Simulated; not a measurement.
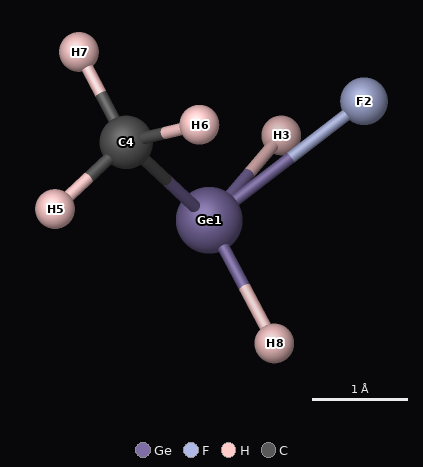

*The starting structure (ball-and-stick view, seen at a tilt; atoms are numbered from 1 in the order of the input). Sticks mark near contacts.*

Bond lengths as drawn: C–Ge 1.97 Å, C–H 1.11 Å, F–Ge 2.08 Å and Ge–H 1.58 to 1.66 Å.

**Run report: CH₅FGe, molecular dynamics (part 1 of 4)**

System: CH₅FGe.
Method: RKS PBE-D4/def2-SVP.

It belongs to a series of runs on one base structure; here: dynamics from the highest image of the converged band. Figures and captions count atoms from 1; the log counts them from 0 in places.

### The program's output
```
Engine: dft, aarch64-unknown-linux-gnu
Functional definition: PBE
  parameter kappa = 0.804
  parameter beta = 0.06672455060314922
  exchange = pbe_x(kappa = kappa, mu = beta*pi^2/3)
  correlation = pbe_c(beta = beta)
947 factors; their error is unknown
mean field evaluation 1: about -60321.0306 eV, gradient 6.2e1 eV
mean field evaluation 2: about -60290.4834 eV, gradient 1.3e2 eV
mean field evaluation 4: about -60328.9852 eV, gradient 1.1e1 eV
mean field evaluation 8: about -60329.2960 eV, gradient 2.4e-1 eV
mean field evaluation 16: about -60329.2410 eV, gradient 6.4e-5 eV
mean field -60329.24102916 eV, -2217.0587151933 hartree, gradient 6.4e-5 eV, S^2 0.000000; 0 other end points of the search recorded, 0 dependent functions left out
the calculation of the forces begins
reference -60329.24106074 eV, -2217.0587163540 hartree; 26, 26 occupied and 59, 59 virtual orbitals, 947 factors
md step     0: t =     0.00 fs  T =   100.0 K  F+E_penalty+E_count = -60329.34905875 eV  E_kin = 0.077556 eV  conserved = -60329.27150275 eV  (25 SCF iters)
these checks for a lower state are left out or cut short: starts, cluster_reference, orbital_swaps, neighbouring_geometries, increment
947 factors; their error is unknown
mean field -60329.23983785 eV, -2217.0586714135 hartree, gradient 1.0e-5 eV, S^2 0.000000; 0 other end points of the search recorded, 0 dependent functions left out
the calculation of the forces begins
reference -60329.23986941 eV, -2217.0586725734 hartree; 26, 26 occupied and 59, 59 virtual orbitals, 947 factors
md step     1: t =     0.50 fs  T =    98.4 K  F+E_penalty+E_count = -60329.34780319 eV  E_kin = 0.076312 eV  conserved = -60329.27149074 eV  (30 SCF iters)
[... from here on the SCF iterations and repeated set-up lines of each step are left out, up to the last step ...]
md step     2: t =     1.00 fs  T =    93.8 K  F+E_penalty+E_count = -60329.34419539 eV  E_kin = 0.072744 eV  conserved = -60329.27145179 eV  (30 SCF iters)
md step     3: t =     1.50 fs  T =    87.0 K  F+E_penalty+E_count = -60329.33885695 eV  E_kin = 0.067462 eV  conserved = -60329.27139507 eV  (30 SCF iters)
md step     4: t =     2.00 fs  T =    79.1 K  F+E_penalty+E_count = -60329.33268624 eV  E_kin = 0.061352 eV  conserved = -60329.27133393 eV  (30 SCF iters)
md step     5: t =     2.50 fs  T =    71.4 K  F+E_penalty+E_count = -60329.32665072 eV  E_kin = 0.055369 eV  conserved = -60329.27128155 eV  (30 SCF iters)
md step     6: t =     3.00 fs  T =    64.9 K  F+E_penalty+E_count = -60329.32157481 eV  E_kin = 0.050326 eV  conserved = -60329.27124871 eV  (30 SCF iters)
md step     7: t =     3.50 fs  T =    60.3 K  F+E_penalty+E_count = -60329.31797279 eV  E_kin = 0.046732 eV  conserved = -60329.27124101 eV  (30 SCF iters)
md step     8: t =     4.00 fs  T =    57.6 K  F+E_penalty+E_count = -60329.31596626 eV  E_kin = 0.044709 eV  conserved = -60329.27125696 eV  (30 SCF iters)
md step     9: t =     4.50 fs  T =    56.8 K  F+E_penalty+E_count = -60329.31530507 eV  E_kin = 0.044016 eV  conserved = -60329.27128950 eV  (30 SCF iters)
md step    10: t =     5.00 fs  T =    56.9 K  F+E_penalty+E_count = -60329.31547978 eV  E_kin = 0.044151 eV  conserved = -60329.27132830 eV  (30 SCF iters)
md step    11: t =     5.50 fs  T =    57.4 K  F+E_penalty+E_count = -60329.31588999 eV  E_kin = 0.044529 eV  conserved = -60329.27136089 eV  (30 SCF iters)
md step    12: t =     6.00 fs  T =    57.6 K  F+E_penalty+E_count = -60329.31602582 eV  E_kin = 0.044647 eV  conserved = -60329.27137923 eV  (30 SCF iters)
md step    13: t =     6.50 fs  T =    57.0 K  F+E_penalty+E_count = -60329.31559779 eV  E_kin = 0.044217 eV  conserved = -60329.27138037 eV  (31 SCF iters)
md step    14: t =     7.00 fs  T =    55.7 K  F+E_penalty+E_count = -60329.31458189 eV  E_kin = 0.043214 eV  conserved = -60329.27136799 eV  (31 SCF iters)
md step    15: t =     7.50 fs  T =    53.9 K  F+E_penalty+E_count = -60329.31316328 eV  E_kin = 0.041813 eV  conserved = -60329.27135006 eV  (31 SCF iters)
md step    16: t =     8.00 fs  T =    51.9 K  F+E_penalty+E_count = -60329.31160749 eV  E_kin = 0.040271 eV  conserved = -60329.27133666 eV  (26 SCF iters)
md step    17: t =     8.50 fs  T =    50.0 K  F+E_penalty+E_count = -60329.31011039 eV  E_kin = 0.038776 eV  conserved = -60329.27133433 eV  (32 SCF iters)
md step    18: t =     9.00 fs  T =    48.2 K  F+E_penalty+E_count = -60329.30869729 eV  E_kin = 0.037353 eV  conserved = -60329.27134390 eV  (32 SCF iters)
md step    19: t =     9.50 fs  T =    46.2 K  F+E_penalty+E_count = -60329.30721228 eV  E_kin = 0.035853 eV  conserved = -60329.27135976 eV  (31 SCF iters)
md step    20: t =    10.00 fs  T =    43.9 K  F+E_penalty+E_count = -60329.30540372 eV  E_kin = 0.034030 eV  conserved = -60329.27137375 eV  (31 SCF iters)
md step    21: t =    10.50 fs  T =    40.9 K  F+E_penalty+E_count = -60329.30305995 eV  E_kin = 0.031684 eV  conserved = -60329.27137574 eV  (30 SCF iters)
md step    22: t =    11.00 fs  T =    37.1 K  F+E_penalty+E_count = -60329.30014672 eV  E_kin = 0.028785 eV  conserved = -60329.27136205 eV  (31 SCF iters)
md step    23: t =    11.50 fs  T =    32.9 K  F+E_penalty+E_count = -60329.29687444 eV  E_kin = 0.025540 eV  conserved = -60329.27133395 eV  (32 SCF iters)
md step    24: t =    12.00 fs  T =    28.9 K  F+E_penalty+E_count = -60329.29367964 eV  E_kin = 0.022382 eV  conserved = -60329.27129810 eV  (23 SCF iters)
md step    25: t =    12.50 fs  T =    25.6 K  F+E_penalty+E_count = -60329.29112165 eV  E_kin = 0.019857 eV  conserved = -60329.27126421 eV  (23 SCF iters)
md step    26: t =    13.00 fs  T =    23.8 K  F+E_penalty+E_count = -60329.28972982 eV  E_kin = 0.018488 eV  conserved = -60329.27124217 eV  (23 SCF iters)
md step    27: t =    13.50 fs  T =    24.0 K  F+E_penalty+E_count = -60329.28984870 eV  E_kin = 0.018610 eV  conserved = -60329.27123893 eV  (23 SCF iters)
md step    28: t =    14.00 fs  T =    26.1 K  F+E_penalty+E_count = -60329.29152822 eV  E_kin = 0.020272 eV  conserved = -60329.27125665 eV  (23 SCF iters)
md step    29: t =    14.50 fs  T =    29.9 K  F+E_penalty+E_count = -60329.29448981 eV  E_kin = 0.023198 eV  conserved = -60329.27129205 eV  (30 SCF iters)
md step    30: t =    15.00 fs  T =    34.6 K  F+E_penalty+E_count = -60329.29817851 eV  E_kin = 0.026841 eV  conserved = -60329.27133707 eV  (30 SCF iters)
md step    31: t =    15.50 fs  T =    39.3 K  F+E_penalty+E_count = -60329.30188815 eV  E_kin = 0.030508 eV  conserved = -60329.27138048 eV  (29 SCF iters)
md step    32: t =    16.00 fs  T =    43.2 K  F+E_penalty+E_count = -60329.30493275 eV  E_kin = 0.033520 eV  conserved = -60329.27141312 eV  (29 SCF iters)
md step    33: t =    16.50 fs  T =    45.6 K  F+E_penalty+E_count = -60329.30681215 eV  E_kin = 0.035387 eV  conserved = -60329.27142558 eV  (29 SCF iters)
md step    34: t =    17.00 fs  T =    46.3 K  F+E_penalty+E_count = -60329.30734580 eV  E_kin = 0.035931 eV  conserved = -60329.27141456 eV  (29 SCF iters)
md step    35: t =    17.50 fs  T =    45.6 K  F+E_penalty+E_count = -60329.30672457 eV  E_kin = 0.035342 eV  conserved = -60329.27138261 eV  (26 SCF iters)
md step    36: t =    18.00 fs  T =    44.0 K  F+E_penalty+E_count = -60329.30546852 eV  E_kin = 0.034131 eV  conserved = -60329.27133762 eV  (29 SCF iters)
md step    37: t =    18.50 fs  T =    42.6 K  F+E_penalty+E_count = -60329.30429758 eV  E_kin = 0.033006 eV  conserved = -60329.27129154 eV  (30 SCF iters)
md step    38: t =    19.00 fs  T =    42.2 K  F+E_penalty+E_count = -60329.30394815 eV  E_kin = 0.032693 eV  conserved = -60329.27125545 eV  (29 SCF iters)
md step    39: t =    19.50 fs  T =    43.5 K  F+E_penalty+E_count = -60329.30499650 eV  E_kin = 0.033760 eV  conserved = -60329.27123688 eV  (29 SCF iters)
md step    40: t =    20.00 fs  T =    47.1 K  F+E_penalty+E_count = -60329.30774220 eV  E_kin = 0.036505 eV  conserved = -60329.27123721 eV  (29 SCF iters)
md step    41: t =    20.50 fs  T =    52.8 K  F+E_penalty+E_count = -60329.31218673 eV  E_kin = 0.040935 eV  conserved = -60329.27125180 eV  (29 SCF iters)
md step    42: t =    21.00 fs  T =    60.4 K  F+E_penalty+E_count = -60329.31810491 eV  E_kin = 0.046832 eV  conserved = -60329.27127288 eV  (29 SCF iters)
md step    43: t =    21.50 fs  T =    69.5 K  F+E_penalty+E_count = -60329.32517072 eV  E_kin = 0.053879 eV  conserved = -60329.27129175 eV  (29 SCF iters)
md step    44: t =    22.00 fs  T =    79.7 K  F+E_penalty+E_count = -60329.33308953 eV  E_kin = 0.061787 eV  conserved = -60329.27130216 eV  (29 SCF iters)
md step    45: t =    22.50 fs  T =    90.8 K  F+E_penalty+E_count = -60329.34169140 eV  E_kin = 0.070388 eV  conserved = -60329.27130343 eV  (30 SCF iters)
md step    46: t =    23.00 fs  T =   102.7 K  F+E_penalty+E_count = -60329.35095634 eV  E_kin = 0.079659 eV  conserved = -60329.27129717 eV  (30 SCF iters)
md step    47: t =    23.50 fs  T =   115.7 K  F+E_penalty+E_count = -60329.36098325 eV  E_kin = 0.089697 eV  conserved = -60329.27128630 eV  (30 SCF iters)
md step    48: t =    24.00 fs  T =   129.8 K  F+E_penalty+E_count = -60329.37192788 eV  E_kin = 0.100650 eV  conserved = -60329.27127748 eV  (29 SCF iters)
md step    49: t =    24.50 fs  T =   145.3 K  F+E_penalty+E_count = -60329.38392881 eV  E_kin = 0.112657 eV  conserved = -60329.27127219 eV  (29 SCF iters)
md step    50: t =    25.00 fs  T =   162.2 K  F+E_penalty+E_count = -60329.39707526 eV  E_kin = 0.125806 eV  conserved = -60329.27126931 eV  (30 SCF iters)
md step    51: t =    25.50 fs  T =   180.7 K  F+E_penalty+E_count = -60329.41142014 eV  E_kin = 0.140155 eV  conserved = -60329.27126530 eV  (29 SCF iters)
md step    52: t =    26.00 fs  T =   200.9 K  F+E_penalty+E_count = -60329.42703994 eV  E_kin = 0.155785 eV  conserved = -60329.27125447 eV  (30 SCF iters)
md step    53: t =    26.50 fs  T =   222.9 K  F+E_penalty+E_count = -60329.44412582 eV  E_kin = 0.172895 eV  conserved = -60329.27123120 eV  (28 SCF iters)
md step    54: t =    27.00 fs  T =   247.4 K  F+E_penalty+E_count = -60329.46307541 eV  E_kin = 0.191884 eV  conserved = -60329.27119151 eV  (30 SCF iters)
md step    55: t =    27.50 fs  T =   275.2 K  F+E_penalty+E_count = -60329.48455501 eV  E_kin = 0.213420 eV  conserved = -60329.27113531 eV  (30 SCF iters)
md step    56: t =    28.00 fs  T =   307.4 K  F+E_penalty+E_count = -60329.50950356 eV  E_kin = 0.238436 eV  conserved = -60329.27106797 eV  (30 SCF iters)
md step    57: t =    28.50 fs  T =   345.6 K  F+E_penalty+E_count = -60329.53905809 eV  E_kin = 0.268061 eV  conserved = -60329.27099693 eV  (29 SCF iters)
md step    58: t =    29.00 fs  T =   391.3 K  F+E_penalty+E_count = -60329.57441573 eV  E_kin = 0.303481 eV  conserved = -60329.27093515 eV  (29 SCF iters)
md step    59: t =    29.50 fs  T =   445.8 K  F+E_penalty+E_count = -60329.61664228 eV  E_kin = 0.345748 eV  conserved = -60329.27089425 eV  (29 SCF iters)
md step    60: t =    30.00 fs  T =   510.1 K  F+E_penalty+E_count = -60329.66649047 eV  E_kin = 0.395608 eV  conserved = -60329.27088281 eV  (29 SCF iters, 3 dispersion substeps)
md step    61: t =    30.50 fs  T =   584.6 K  F+E_penalty+E_count = -60329.72427263 eV  E_kin = 0.453370 eV  conserved = -60329.27090225 eV  (29 SCF iters, 3 dispersion substeps)
md step    62: t =    31.00 fs  T =   669.0 K  F+E_penalty+E_count = -60329.78983433 eV  E_kin = 0.518884 eV  conserved = -60329.27095049 eV  (29 SCF iters, 3 dispersion substeps)
md step    63: t =    31.50 fs  T =   762.8 K  F+E_penalty+E_count = -60329.86261572 eV  E_kin = 0.591597 eV  conserved = -60329.27101901 eV  (29 SCF iters, 3 dispersion substeps)
md step    64: t =    32.00 fs  T =   864.8 K  F+E_penalty+E_count = -60329.94178327 eV  E_kin = 0.670684 eV  conserved = -60329.27109973 eV  (29 SCF iters, 3 dispersion substeps)
md step    65: t =    32.50 fs  T =   973.7 K  F+E_penalty+E_count = -60330.02636594 eV  E_kin = 0.755179 eV  conserved = -60329.27118703 eV  (28 SCF iters, 3 dispersion substeps)
md step    66: t =    33.00 fs  T =  1088.3 K  F+E_penalty+E_count = -60330.11535266 eV  E_kin = 0.844073 eV  conserved = -60329.27127947 eV  (28 SCF iters, 3 dispersion substeps)
md step    67: t =    33.50 fs  T =  1207.3 K  F+E_penalty+E_count = -60330.20772432 eV  E_kin = 0.936346 eV  conserved = -60329.27137869 eV  (28 SCF iters, 3 dispersion substeps)
md step    68: t =    34.00 fs  T =  1329.3 K  F+E_penalty+E_count = -60330.30242704 eV  E_kin = 1.030938 eV  conserved = -60329.27148929 eV  (28 SCF iters, 3 dispersion substeps)
md step    69: t =    34.50 fs  T =  1452.7 K  F+E_penalty+E_count = -60330.39830118 eV  E_kin = 1.126685 eV  conserved = -60329.27161604 eV  (28 SCF iters, 3 dispersion substeps)
md step    70: t =    35.00 fs  T =  1576.0 K  F+E_penalty+E_count = -60330.49400426 eV  E_kin = 1.222245 eV  conserved = -60329.27175939 eV  (28 SCF iters, 3 dispersion substeps)
md step    71: t =    35.50 fs  T =  1696.9 K  F+E_penalty+E_count = -60330.58799072 eV  E_kin = 1.316079 eV  conserved = -60329.27191218 eV  (28 SCF iters, 3 dispersion substeps)
md step    72: t =    36.00 fs  T =  1813.5 K  F+E_penalty+E_count = -60330.67857899 eV  E_kin = 1.406511 eV  conserved = -60329.27206843 eV  (27 SCF iters, 3 dispersion substeps)
md step    73: t =    36.50 fs  T =  1923.5 K  F+E_penalty+E_count = -60330.76403568 eV  E_kin = 1.491817 eV  conserved = -60329.27221893 eV  (26 SCF iters, 3 dispersion substeps)
md step    74: t =    37.00 fs  T =  2024.8 K  F+E_penalty+E_count = -60330.84268262 eV  E_kin = 1.570328 eV  conserved = -60329.27235458 eV  (28 SCF iters, 3 dispersion substeps)
md step    75: t =    37.50 fs  T =  2115.3 K  F+E_penalty+E_count = -60330.91302501 eV  E_kin = 1.640559 eV  conserved = -60329.27246590 eV  (28 SCF iters, 3 dispersion substeps)
md step    76: t =    38.00 fs  T =  2193.7 K  F+E_penalty+E_count = -60330.97387958 eV  E_kin = 1.701334 eV  conserved = -60329.27254601 eV  (28 SCF iters, 3 dispersion substeps)
md step    77: t =    38.50 fs  T =  2258.9 K  F+E_penalty+E_count = -60331.02447055 eV  E_kin = 1.751880 eV  conserved = -60329.27259074 eV  (28 SCF iters, 3 dispersion substeps)
md step    78: t =    39.00 fs  T =  2310.4 K  F+E_penalty+E_count = -60331.06447934 eV  E_kin = 1.791878 eV  conserved = -60329.27260162 eV  (27 SCF iters, 3 dispersion substeps)
md step    79: t =    39.50 fs  T =  2348.6 K  F+E_penalty+E_count = -60331.09402839 eV  E_kin = 1.821445 eV  conserved = -60329.27258327 eV  (27 SCF iters, 3 dispersion substeps)
md step    80: t =    40.00 fs  T =  2373.9 K  F+E_penalty+E_count = -60331.11361107 eV  E_kin = 1.841068 eV  conserved = -60329.27254335 eV  (27 SCF iters, 3 dispersion substeps)
md step    81: t =    40.50 fs  T =  2387.3 K  F+E_penalty+E_count = -60331.12397523 eV  E_kin = 1.851484 eV  conserved = -60329.27249162 eV  (27 SCF iters, 3 dispersion substeps)
md step    82: t =    41.00 fs  T =  2390.0 K  F+E_penalty+E_count = -60331.12599084 eV  E_kin = 1.853556 eV  conserved = -60329.27243507 eV  (27 SCF iters, 3 dispersion substeps)
md step    83: t =    41.50 fs  T =  2383.0 K  F+E_penalty+E_count = -60331.12055294 eV  E_kin = 1.848175 eV  conserved = -60329.27237788 eV  (28 SCF iters, 3 dispersion substeps)
md step    84: t =    42.00 fs  T =  2367.6 K  F+E_penalty+E_count = -60331.10853723 eV  E_kin = 1.836218 eV  conserved = -60329.27231959 eV  (28 SCF iters, 3 dispersion substeps)
md step    85: t =    42.50 fs  T =  2344.8 K  F+E_penalty+E_count = -60331.09081799 eV  E_kin = 1.818560 eV  conserved = -60329.27225798 eV  (28 SCF iters, 3 dispersion substeps)
md step    86: t =    43.00 fs  T =  2315.9 K  F+E_penalty+E_count = -60331.06830940 eV  E_kin = 1.796117 eV  conserved = -60329.27219265 eV  (28 SCF iters, 3 dispersion substeps)
md step    87: t =    43.50 fs  T =  2282.0 K  F+E_penalty+E_count = -60331.04198465 eV  E_kin = 1.769860 eV  conserved = -60329.27212514 eV  (28 SCF iters, 3 dispersion substeps)
md step    88: t =    44.00 fs  T =  2244.6 K  F+E_penalty+E_count = -60331.01285118 eV  E_kin = 1.740790 eV  conserved = -60329.27206110 eV  (28 SCF iters, 3 dispersion substeps)
md step    89: t =    44.50 fs  T =  2204.7 K  F+E_penalty+E_count = -60330.98185789 eV  E_kin = 1.709846 eV  conserved = -60329.27201187 eV  (28 SCF iters, 3 dispersion substeps)
md step    90: t =    45.00 fs  T =  2163.3 K  F+E_penalty+E_count = -60330.94973885 eV  E_kin = 1.677754 eV  conserved = -60329.27198529 eV  (28 SCF iters, 3 dispersion substeps)
md step    91: t =    45.50 fs  T =  2120.9 K  F+E_penalty+E_count = -60330.91686574 eV  E_kin = 1.644876 eV  conserved = -60329.27198970 eV  (28 SCF iters, 3 dispersion substeps)
md step    92: t =    46.00 fs  T =  2077.3 K  F+E_penalty+E_count = -60330.88313067 eV  E_kin = 1.611103 eV  conserved = -60329.27202739 eV  (27 SCF iters, 3 dispersion substeps)
md step    93: t =    46.50 fs  T =  2031.8 K  F+E_penalty+E_count = -60330.84791207 eV  E_kin = 1.575818 eV  conserved = -60329.27209444 eV  (28 SCF iters, 3 dispersion substeps)
md step    94: t =    47.00 fs  T =  1983.0 K  F+E_penalty+E_count = -60330.81013930 eV  E_kin = 1.537959 eV  conserved = -60329.27218027 eV  (28 SCF iters, 3 dispersion substeps)
md step    95: t =    47.50 fs  T =  1929.2 K  F+E_penalty+E_count = -60330.76845310 eV  E_kin = 1.496178 eV  conserved = -60329.27227468 eV  (28 SCF iters, 3 dispersion substeps)
md step    96: t =    48.00 fs  T =  1868.4 K  F+E_penalty+E_count = -60330.72140489 eV  E_kin = 1.449043 eV  conserved = -60329.27236231 eV  (28 SCF iters, 3 dispersion substeps)
md step    97: t =    48.50 fs  T =  1799.0 K  F+E_penalty+E_count = -60330.66768062 eV  E_kin = 1.395250 eV  conserved = -60329.27243107 eV  (29 SCF iters, 3 dispersion substeps)
md step    98: t =    49.00 fs  T =  1719.8 K  F+E_penalty+E_count = -60330.60628813 eV  E_kin = 1.333817 eV  conserved = -60329.27247111 eV  (28 SCF iters, 3 dispersion substeps)
md step    99: t =    49.50 fs  T =  1630.1 K  F+E_penalty+E_count = -60330.53669694 eV  E_kin = 1.264220 eV  conserved = -60329.27247719 eV  (28 SCF iters, 3 dispersion substeps)
md step   100: t =    50.00 fs  T =  1529.8 K  F+E_penalty+E_count = -60330.45892160 eV  E_kin = 1.186476 eV  conserved = -60329.27244584 eV  (28 SCF iters, 3 dispersion substeps)
md step   101: t =    50.50 fs  T =  1419.9 K  F+E_penalty+E_count = -60330.37356843 eV  E_kin = 1.101192 eV  conserved = -60329.27237688 eV  (28 SCF iters, 3 dispersion substeps)
md step   102: t =    51.00 fs  T =  1301.7 K  F+E_penalty+E_count = -60330.28184279 eV  E_kin = 1.009571 eV  conserved = -60329.27227171 eV  (28 SCF iters, 3 dispersion substeps)
md step   103: t =    51.50 fs  T =  1177.7 K  F+E_penalty+E_count = -60330.18552958 eV  E_kin = 0.913398 eV  conserved = -60329.27213175 eV  (28 SCF iters, 3 dispersion substeps)
md step   104: t =    52.00 fs  T =  1050.9 K  F+E_penalty+E_count = -60330.08696738 eV  E_kin = 0.815007 eV  conserved = -60329.27196010 eV  (28 SCF iters, 3 dispersion substeps)
md step   105: t =    52.50 fs  T =   924.8 K  F+E_penalty+E_count = -60329.98901818 eV  E_kin = 0.717261 eV  conserved = -60329.27175697 eV  (28 SCF iters, 3 dispersion substeps)
md step   106: t =    53.00 fs  T =   804.0 K  F+E_penalty+E_count = -60329.89504332 eV  E_kin = 0.623518 eV  conserved = -60329.27152553 eV  (28 SCF iters, 3 dispersion substeps)
md step   107: t =    53.50 fs  T =   693.1 K  F+E_penalty+E_count = -60329.80884014 eV  E_kin = 0.537565 eV  conserved = -60329.27127488 eV  (28 SCF iters, 3 dispersion substeps)
md step   108: t =    54.00 fs  T =   597.6 K  F+E_penalty+E_count = -60329.73448990 eV  E_kin = 0.463468 eV  conserved = -60329.27102210 eV  (27 SCF iters, 3 dispersion substeps)
md step   109: t =    54.50 fs  T =   522.6 K  F+E_penalty+E_count = -60329.67607205 eV  E_kin = 0.405278 eV  conserved = -60329.27079434 eV  (27 SCF iters, 3 dispersion substeps)
md step   110: t =    55.00 fs  T =   472.7 K  F+E_penalty+E_count = -60329.63722713 eV  E_kin = 0.366601 eV  conserved = -60329.27062655 eV  (27 SCF iters, 3 dispersion substeps)
md step   111: t =    55.50 fs  T =   451.4 K  F+E_penalty+E_count = -60329.62061650 eV  E_kin = 0.350065 eV  conserved = -60329.27055176 eV  (28 SCF iters, 3 dispersion substeps)
```

A run of the PBE-D4/def2-SVP dynamics calculation behind this (8 atoms in its input) took 3.2 min of wall time on 2 threads of Arm Neoverse V2, with a peak memory of 0.12 GiB. Command: `dft run input.yaml --threads 2 --pin off --max-ram 3072MiB --backend cpu --events-out ev --progress --plain --runs-dir out`. The host was shared, so the time is rough. The program was a development build.
